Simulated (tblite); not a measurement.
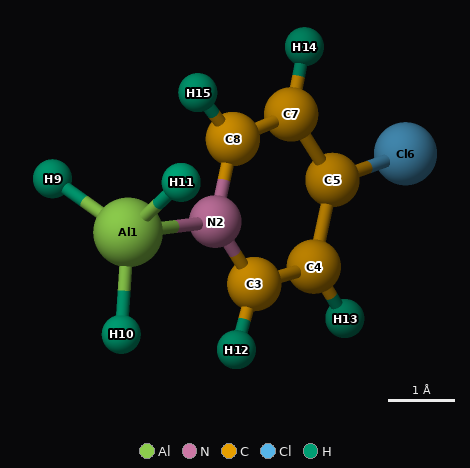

Fig. 1: The structure as given in the input (ball-and-stick view, seen at a tilt; atoms are numbered from 1 in the order of the input). Sticks mark near contacts.

# Molecular dynamics of C5H7AlClN

System: C5H7AlClN, SMILES [AlH3-][n+]1ccc(Cl)cc1.
Method: GFN2-xTB Langevin dynamics, gas phase (tblite 0.8.0).

### The input
```
{"job": {"kind": "md", "xc": "GFN2-xTB", "basis": "xTB", "temperature": 600, "steps": 2000, "every": 50}, "charge": 0, "multiplicity": 1}
Al     2.595405     0.012404    -0.184612
N      0.606702    -0.137879    -0.060281
C     -0.147038    -1.222407    -0.132538
C     -1.525229    -1.173113    -0.028367
C     -2.122164     0.069549     0.157498
Cl    -3.824130     0.201022     0.295594
C     -1.322764     1.208547     0.231900
C      0.042242     1.045593     0.116266
H      2.839466     0.689028     1.218708
H      2.949516    -1.505576    -0.379614
H      2.654353     0.983209    -1.426537
H      0.390331    -2.149031    -0.278596
H     -2.120467    -2.069562    -0.088702
H     -1.760186     2.182808     0.376195
H      0.739548     1.873398     0.161173
```

The first line tells a small driver script what to run in tblite; the rest is the geometry in Å.

Run on 1 CPU thread, shared host.

Command:
```bash
OMP_NUM_THREADS=1 python <driver script> task.json out
```

### Output
```
t/fs     T/K      E/eV
    0.0   478.5   -621.60604
   25.0   441.7   -620.83513
   50.0   309.4   -620.88700
   75.0   454.7   -620.97375
  100.0   634.1   -621.31444
  125.0   390.7   -620.69916
  150.0   528.1   -620.80517
  175.0   509.3   -620.25888
  200.0   575.0   -620.48537
  225.0   894.4   -620.89551
  250.0   739.8   -620.71389
  275.0   543.0   -620.01097
  300.0   682.1   -620.01166
  325.0   852.5   -620.41699
  350.0   955.4   -620.86846
  375.0   876.5   -620.49003
  400.0   740.7   -619.73776
  425.0   801.2   -620.32815
  450.0   798.4   -620.00534
  475.0   781.7   -620.29094
  500.0   668.0   -620.25302
  525.0   721.6   -620.05650
  550.0   770.5   -620.54114
  575.0   774.6   -620.18609
  600.0   641.5   -619.73076
  625.0   745.3   -619.72937
  650.0  1015.5   -620.57466
  675.0   685.1   -620.52042
  700.0   831.0   -620.42686
  725.0   600.4   -620.18493
  750.0   701.1   -620.18929
  775.0   717.4   -620.21782
  800.0   848.3   -620.49806
  825.0   875.3   -620.23617
  850.0   628.3   -620.24376
  875.0   805.3   -620.19798
  900.0   599.3   -619.44326
  925.0   842.0   -620.08074
  950.0   972.3   -619.76576
  975.0   709.4   -619.80036
 1000.0   784.1   -620.09823
```

### Trajectory as extended XYZ (Å, eV, eV/Å), 14 of the 41 frames kept, from step=0 to step=40
```
15
Properties=species:S:1:pos:R:3:forces:R:3 step=0 time_fs=0.0 energy=-621.60604 temperature=478.5
Al    2.5954    0.0124   -0.1846   -0.0019   0.0065  -0.0061
N     0.6067   -0.1379   -0.0603    0.0047  -0.0034  -0.0058
C    -0.1470   -1.2224   -0.1325   -0.0004   0.0035   0.0023
C    -1.5252   -1.1731   -0.0284    0.0002   0.0005  -0.0010
C    -2.1222    0.0695    0.1575   -0.0040   0.0026   0.0062
Cl   -3.8241    0.2010    0.2956   -0.0022  -0.0047  -0.0018
C    -1.3228    1.2085    0.2319    0.0003  -0.0022   0.0018
C     0.0422    1.0456    0.1163    0.0005   0.0014  -0.0043
H     2.8395    0.6890    1.2187    0.0010  -0.0009   0.0016
H     2.9495   -1.5056   -0.3796    0.0013  -0.0050   0.0011
H     2.6544    0.9832   -1.4265   -0.0021  -0.0020   0.0044
H     0.3903   -2.1490   -0.2786    0.0005  -0.0010   0.0020
H    -2.1205   -2.0696   -0.0887   -0.0002   0.0013  -0.0018
H    -1.7602    2.1828    0.3762   -0.0027   0.0027  -0.0017
H     0.7395    1.8734    0.1612    0.0048   0.0006   0.0031
15
Properties=species:S:1:pos:R:3:forces:R:3 step=3 time_fs=75.0 energy=-620.97375 temperature=454.7
Al    2.6360   -0.0435   -0.2714   -0.2362  -1.1414  -0.7345
N     0.5560   -0.1577   -0.1060    1.5773  -0.5878   0.2934
C    -0.1920   -1.2730   -0.0952    0.0981   0.7886  -0.8515
C    -1.5643   -1.0904   -0.1021    0.1929  -0.3996   0.4702
C    -2.1331    0.1412    0.1920    1.0114   0.3536   0.3528
Cl   -3.8350    0.2106    0.3502    0.0662   0.3232  -0.0134
C    -1.2669    1.2364    0.4115    0.2626  -1.5845  -1.5814
C     0.0889    1.0689    0.0778   -1.6026  -0.8086   0.8890
H     3.1473    0.2351    1.2315   -0.2142   0.1243  -0.4052
H     2.9356   -1.5672   -0.9557   -0.1505   0.6776   0.6084
H     2.5172    0.9769   -1.4791    0.1550   0.3003   0.3664
H     0.2736   -2.2913   -0.2581   -0.3025   1.5916   0.2684
H    -2.2132   -1.9103   -0.2604   -0.4546  -0.7298  -0.0841
H    -1.6944    2.1739    0.5039   -0.5109   1.5916   0.5630
H     0.7615    1.9259    0.0842    0.1078  -0.4990  -0.1418
15
Properties=species:S:1:pos:R:3:forces:R:3 step=6 time_fs=150.0 energy=-620.80517 temperature=528.1
Al    2.5892   -0.0362   -0.2786    0.0073  -0.0783  -0.7600
N     0.5936    0.0037   -0.0620   -1.1562  -0.5207   0.0589
C    -0.1559   -1.0596   -0.3956    1.9066  -1.0212  -0.6179
C    -1.5255   -1.0892   -0.3707   -1.3029  -0.1166  -0.0624
C    -2.1755    0.0911    0.0443    2.8929  -0.1405   1.0389
Cl   -3.7459    0.0640    0.4555   -2.3258   0.0957   0.0336
C    -1.3803    1.1939    0.5209   -0.7705  -0.5164  -2.4022
C    -0.0236    1.1297    0.3503    0.0369  -2.1810  -0.3661
H     2.8586    0.1246    1.2365    0.1383   0.0935   0.2684
H     2.9478   -1.4807   -0.9716   -0.2277   0.4847   0.2596
H     2.6890    1.2798   -1.2618   -0.0458  -0.4069   0.3866
H     0.4660   -1.9818   -0.7041   -0.9564   1.4790   0.4043
H    -2.1697   -1.9710   -0.6636    1.0881   1.0268   0.3638
H    -1.8831    2.1382    0.4630   -0.0889   0.3403   1.0699
H     0.6809    1.8245    0.6654    0.8042   1.4616   0.3246
15
Properties=species:S:1:pos:R:3:forces:R:3 step=9 time_fs=225.0 energy=-620.89551 temperature=894.4
Al    2.6341    0.0905   -0.6792   -0.4155   0.2355   1.8936
N     0.5571   -0.0578   -0.1940    0.5803  -0.2315   0.2856
C    -0.2559   -1.0351   -0.5530   -1.2255   1.5305   0.7090
C    -1.6258   -1.0725   -0.3464    0.8479   1.2162   1.2688
C    -2.1330    0.0168    0.3732    0.3670  -0.4210  -1.1205
Cl   -3.7962    0.1303    0.5699   -0.7439   0.2236   0.3614
C    -1.2527    1.0022    0.7959   -1.2252   1.2502   0.9167
C     0.0850    0.9330    0.5696   -0.3810  -1.9337  -1.3600
H     2.9400    0.3108    0.9932   -0.0536  -0.4515  -0.7570
H     2.9471   -1.1782   -1.4903   -0.0554  -0.2656  -0.1249
H     2.7918    1.4819   -1.2421   -0.0988   0.4815  -0.6053
H     0.1524   -1.8747   -0.9373    1.6257  -2.2031  -1.5905
H    -2.1991   -1.9324   -0.5534   -0.4698  -0.5130  -0.3773
H    -1.6532    1.8715    1.3229    0.0780  -0.3584   0.0326
H     0.8233    1.4738    1.0479    1.1699   1.4404   0.4677
15
Properties=species:S:1:pos:R:3:forces:R:3 step=12 time_fs=300.0 energy=-620.01166 temperature=682.1
Al    2.4004    0.1726   -0.9478    0.1648   0.2561  -1.0446
N     0.5486   -0.1718   -0.2187    0.3890   0.8022  -0.5458
C    -0.2542   -1.0851   -0.7288    0.6519  -0.9998   1.2005
C    -1.6006   -1.0518   -0.2451    0.8840  -5.0604  -1.7021
C    -2.0809   -0.0194    0.4387    1.6177   3.6229   0.8167
Cl   -3.6701    0.1359    0.8099   -1.8298  -0.1189   0.6299
C    -1.1917    1.0881    0.8628   -1.6306  -2.6449  -0.5341
C     0.1187    0.8679    0.5259   -1.0945  -1.0513   0.4507
H     3.2608    0.3153    0.2664    0.2805   0.0182   0.9841
H     2.8315   -0.9453   -1.9450   -0.3198  -0.3674   0.0613
H     2.1580    1.5291   -1.7168   -0.3116   0.0689   0.1375
H     0.3989   -1.9681   -1.2049   -1.9772   1.7932   0.6693
H    -2.1787   -2.0891   -0.2187    0.8169   2.2810  -0.6493
H    -1.6659    1.7174    1.6204    0.7872   0.2522  -0.6391
H     0.8315    1.2788    1.1645    1.5716   1.1480   0.1649
15
Properties=species:S:1:pos:R:3:forces:R:3 step=15 time_fs=375.0 energy=-620.49003 temperature=876.5
Al    2.3693    0.7135   -1.0605   -0.0280  -1.2681  -0.1397
N     0.6085   -0.1644   -0.0314    1.9772   3.5000   1.7074
C    -0.1424   -0.9805   -0.6395    0.0945  -2.9723  -2.2899
C    -1.4968   -0.9494   -0.4717   -1.0707  -1.7119  -0.6549
C    -2.0652   -0.0415    0.3655   -0.8255   0.4102   0.1190
Cl   -3.6528   -0.3436    0.8408   -0.9434   0.2903   0.2223
C    -1.3003    0.9792    0.8933   -1.6532   1.1550   1.6118
C     0.0231    0.8282    0.7091    1.5914  -1.0966  -0.3385
H     2.6341    2.0080   -0.1236   -0.0709  -0.3934  -0.2957
H     3.3336   -0.7370   -1.0233   -0.5566   1.0315   0.1458
H     1.7258    0.8684   -2.5748    0.1153   0.1404   0.7089
H     0.3690   -1.8314   -1.2204   -0.7312   1.4195   0.6885
H    -2.1500   -1.7397   -0.8399    0.3331   0.1088  -0.1468
H    -1.7164    1.7785    1.6093    0.6041  -1.3555  -1.2641
H     0.6241    1.3422    1.4099    1.1639   0.7422  -0.0741
15
Properties=species:S:1:pos:R:3:forces:R:3 step=18 time_fs=450.0 energy=-620.00534 temperature=798.4
Al    2.2681    0.9673   -1.1276    0.0701  -0.7274  -0.0556
N     0.4165    0.4228   -0.3552    2.1256  -2.1507  -3.9689
C    -0.2149   -0.6178   -1.0541   -2.1170   3.3223   4.5104
C    -1.5279   -0.9443   -0.6767    1.2249  -0.3220  -1.0940
C    -2.0127   -0.3534    0.4697    2.0458   0.3858   2.5641
Cl   -3.5903   -0.5881    1.0101   -0.4811  -0.0479   0.0309
C    -1.0594    0.3017    1.3639   -3.5787   0.9139   0.4137
C     0.1119    0.8106    0.8096   -2.4742   0.7725   3.4143
H     2.0304    2.5415   -1.2271    0.0163  -0.2906  -0.0806
H     3.2178    0.4992    0.1721   -0.4558   0.1759  -0.6227
H     2.2996   -0.0856   -2.5973   -0.0354   0.7838   0.9742
H     0.2754   -0.8204   -1.9011    1.4722  -1.0196  -2.7717
H    -2.1431   -1.6211   -1.2792    0.2992   0.3958   0.2334
H    -1.4985    0.7775    2.3585    0.9895  -1.3160  -1.9848
H     0.4706    1.6354    1.4889    0.8987  -0.8757  -1.5628
15
Properties=species:S:1:pos:R:3:forces:R:3 step=22 time_fs=550.0 energy=-620.54114 temperature=770.5
Al    2.1206    1.4931   -1.0530    0.2229   0.2257   0.9045
N     0.4816    0.3199   -0.4766    1.1698   2.3368   2.2858
C    -0.4127   -0.1825   -1.2583    2.0123  -0.5830  -3.5258
C    -1.5986   -0.6654   -0.8993   -0.3744   1.7643   4.6285
C    -2.0061   -0.4333    0.4478    2.0013  -0.2471   1.1024
Cl   -3.4397   -1.0845    1.1681    0.2874   0.2416  -0.5573
C    -1.0379    0.1138    1.3501   -0.1080   0.6570   0.4419
C     0.1865    0.6111    0.8092   -0.7392  -1.5904   0.0373
H     1.3022    2.2888   -2.0115   -0.6438   0.3611  -0.8388
H     2.6921    2.4825    0.0654   -0.1974  -0.3118   0.1162
H     3.0543    0.3712   -1.4345    0.3104  -0.5911  -0.2534
H    -0.0054   -0.2915   -2.3216   -0.7227  -0.0024   1.2381
H    -2.2606   -1.1290   -1.4505   -2.8726  -2.0719  -3.0767
H    -1.2969    0.1611    2.4872    0.5697   0.1502  -2.2360
H     1.0378    1.0597    1.3678   -0.9156  -0.3390  -0.2669
15
Properties=species:S:1:pos:R:3:forces:R:3 step=25 time_fs=625.0 energy=-619.72937 temperature=745.3
Al    1.9328    1.6535   -0.9059    0.1188  -1.6066  -1.4947
N     0.5522    0.4419   -0.3698    0.4720  -0.7991   0.6610
C    -0.2597   -0.1901   -1.2042   -2.5605   0.4429  -2.2952
C    -1.6016   -0.4300   -0.8918    1.4673   0.0116   2.6918
C    -1.9286   -0.5075    0.4730    1.1139   0.3715   0.4643
Cl   -3.4041   -1.2288    0.9161   -0.2351   0.1526   0.3124
C    -0.9683   -0.0553    1.3696    0.8683   0.4799   0.2660
C     0.2371    0.5369    0.9171   -2.1479  -1.4233  -0.1396
H     1.0433    1.4396   -2.3788    1.0567   0.8101   0.2251
H     1.8593    2.9127   -0.1742   -0.2040   1.3592   0.6611
H     3.1111    0.7110   -0.3754    0.0292   0.1990  -0.2645
H    -0.1817   -0.3595   -2.3626    1.1902   0.7220   2.2595
H    -2.4755   -0.5030   -1.4204   -1.0365  -0.7160  -2.2864
H    -0.9717   -0.0255    2.4447   -1.0063  -0.4245   0.1661
H     0.7711    0.9168    1.7851    0.8739   0.4206  -1.2269
15
Properties=species:S:1:pos:R:3:forces:R:3 step=28 time_fs=700.0 energy=-620.42686 temperature=831.0
Al    2.3429    1.3484   -0.6331   -1.1885   0.6207   0.5910
N     0.3836    0.6177   -0.3083    3.0321   1.2917   3.4961
C    -0.4879    0.4931   -1.2084    1.1311   1.5966  -3.9554
C    -1.6147   -0.1900   -1.0086   -4.3190  -0.0088  -0.9894
C    -2.0690   -0.4309    0.2971    1.5227  -0.3847   0.0994
Cl   -3.4293   -1.3723    0.7606   -0.0555   0.3561  -0.4745
C    -1.1741   -0.0762    1.3332   -0.5000   0.3037   0.0854
C     0.0783    0.4246    0.9813   -1.1627  -0.8971  -1.1407
H     2.3228    0.8320   -2.0854    0.1868   0.2465  -0.4354
H     2.1571    3.0483   -0.1329    0.1863  -1.2026  -0.4263
H     2.8621    0.2985    0.3735    0.4245  -0.0060   0.3069
H    -0.1083    1.0150   -2.1801   -1.0331  -1.3599   1.1668
H    -2.3008   -0.1622   -1.8891    0.2986  -0.8031   0.9090
H    -1.6262   -0.1361    2.3356    0.9274  -0.0129  -0.3697
H     0.9306    0.5685    1.5755    0.5493   0.2601   1.1367
15
Properties=species:S:1:pos:R:3:forces:R:3 step=31 time_fs=775.0 energy=-620.21782 temperature=717.4
Al    2.2590    1.4381   -0.1686    1.0056  -0.1476   1.4342
N     0.3515    0.8032   -0.2295    0.3823  -0.2729   3.7669
C    -0.3500    0.4572   -1.2773   -2.9772  -0.9341   1.4216
C    -1.6541   -0.1840   -1.1264    2.1179   0.2727   1.0170
C    -1.9645   -0.5527    0.2208   -0.6156   0.5669  -1.4747
Cl   -3.3784   -1.4823    0.3736   -0.4192  -0.3052   0.3707
C    -1.2569   -0.1141    1.3237    2.3249   0.1563   1.4788
C    -0.0304    0.5393    1.0819   -1.2651  -0.6207  -1.8662
H     2.3300    1.2767   -1.6439    0.2683  -0.2499  -1.2210
H     2.3510    2.8673    0.3818   -0.3714   0.3561   0.0910
H     3.2337    0.5341    0.9352   -0.8305   0.1144  -0.6851
H     0.1855    0.8038   -2.1110   -0.0796  -0.0291  -1.5402
H    -2.3491   -0.5440   -1.9115    0.9804   0.5294   0.4793
H    -1.2948   -0.3336    2.4527   -1.1190  -0.0990  -2.0446
H     0.5223    0.6857    2.0195    0.5983   0.6627  -1.2277
15
Properties=species:S:1:pos:R:3:forces:R:3 step=34 time_fs=850.0 energy=-620.24376 temperature=628.3
Al    2.1914    1.9515    0.1580   -1.3164   0.8448  -1.4374
N     0.4352    0.7787   -0.0918   -0.6114   0.1963  -0.0764
C    -0.3447    0.5180   -1.1428    3.1800   1.7779  -1.0900
C    -1.4841   -0.1315   -1.0618   -3.0336  -1.2382  -7.3683
C    -1.9415   -0.6664    0.0170   -3.0696  -2.8558   4.4116
Cl   -3.3918   -1.7305    0.1233    1.0002   0.8291  -0.2464
C    -1.2353   -0.4400    1.1504    1.9938   1.8072   2.5861
C    -0.0510    0.3970    1.0827   -1.1802  -2.0334  -1.0187
H     2.4733    2.6218   -1.3992   -0.1565  -0.4026   0.9977
H     1.4104    2.7292    1.2604    0.1182   0.4166   0.1138
H     2.9733    0.8176    0.6500    0.9839  -1.0547   0.4395
H    -0.0637    0.7476   -2.1741    0.6869   0.5108   0.6276
H    -2.0464   -0.4363   -2.0730    1.1204   0.9693   1.9088
H    -1.6044   -0.7531    2.1330    0.3815  -0.0075  -0.4432
H     0.6536    0.5152    1.8766   -0.0973   0.2401   0.5954
15
Properties=species:S:1:pos:R:3:forces:R:3 step=37 time_fs=925.0 energy=-620.08074 temperature=842.0
Al    1.8484    2.0192    0.2144    0.8691   0.4390  -0.2769
N     0.5332    0.6002   -0.0652   -0.6807  -0.3835  -0.4464
C    -0.2190    0.5750   -1.2301    0.9635  -0.3439   0.8415
C    -1.4447   -0.0610   -1.2440   -2.0570  -0.8537   0.9751
C    -2.0131   -0.6056    0.0959    3.3635   1.0414  -2.7852
Cl   -3.2916   -1.6542    0.1068   -1.1276  -0.2681  -0.1487
C    -1.1707   -0.5387    1.1931    2.4279   1.2780  -0.0515
C     0.1327    0.0947    1.1035   -1.7387  -0.3338  -1.6335
H     2.1443    2.7892   -1.1463   -0.3827  -0.1370   0.1153
H     0.6642    2.6308    1.1661    0.5922   0.2267   0.1087
H     3.3017    1.3169    0.6126   -0.8711   0.1250   0.2931
H     0.3888    1.0248   -2.1180   -1.4531  -0.8392   1.5383
H    -2.1195   -0.2140   -2.2169    1.5935   0.4500   2.2649
H    -1.2999   -0.9317    2.1782   -0.8927  -0.3802   0.1084
H     0.8326    0.1624    1.9668   -0.6061  -0.0206  -0.9030
15
Properties=species:S:1:pos:R:3:forces:R:3 step=40 time_fs=1000.0 energy=-620.09823 temperature=784.1
Al    1.5810    2.2328    0.6297    0.7348   0.8955   1.0697
N     0.5580    0.7435    0.0725   -0.8910  -1.3552  -2.5771
C    -0.1905    0.6255   -1.0358    1.1560   1.3872  -0.3760
C    -1.2886   -0.1427   -1.1828   -1.4302   0.2431   0.0013
C    -1.8740   -0.7573   -0.0169    1.4563   0.3621  -2.6954
Cl   -3.2746   -1.6356   -0.2388   -0.8921  -0.3003   0.3134
C    -1.0087   -0.8355    1.0293    0.4268  -0.8364   2.7439
C     0.2221   -0.1441    0.9276    0.5904  -1.2946   4.4048
H     1.7923    3.0421   -0.6528   -0.0170   0.0589  -0.3988
H     0.1099    2.4348    1.3809    0.5409   0.5145   0.2192
H     3.0625    1.9580    1.4661   -1.1153  -0.1580  -0.4010
H     0.2511    1.2156   -1.8027   -0.1646   0.3504  -0.9480
H    -1.7440   -0.0733   -2.1792   -0.1662  -0.4818   0.7071
H    -1.3703   -1.4263    1.9956    1.2228   1.2527  -1.9902
H     1.0560   -0.1308    1.7023   -1.4516  -0.6378  -0.0730
```

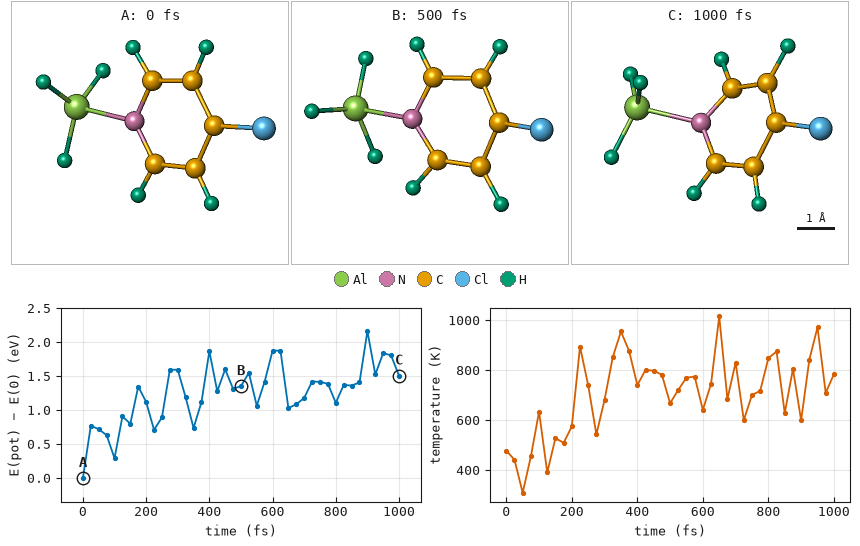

Fig. 2: Frames of the molecular dynamics (ball-and-stick, seen at a tilt) above the curves, on which the letters mark them. The trajectory kept here has 41 frames over 1000 fs. The temperature starts at 478 K, ranges from 309 to 1016 K and averages 759 K over the second half. The potential energy ends 1.508 eV above its first value. After an unweighted best fit of the last frame on the first, the root-mean-square displacement is 1.16 Å, and H10 has moved furthest (2.63 Å).

### Key numbers

- outcome: finished
- mean temperature over the second half: 759 K
- trajectory: 41 frames kept, 1000 fs
- wall time: 58 s
- peak memory: 0.19 GiB
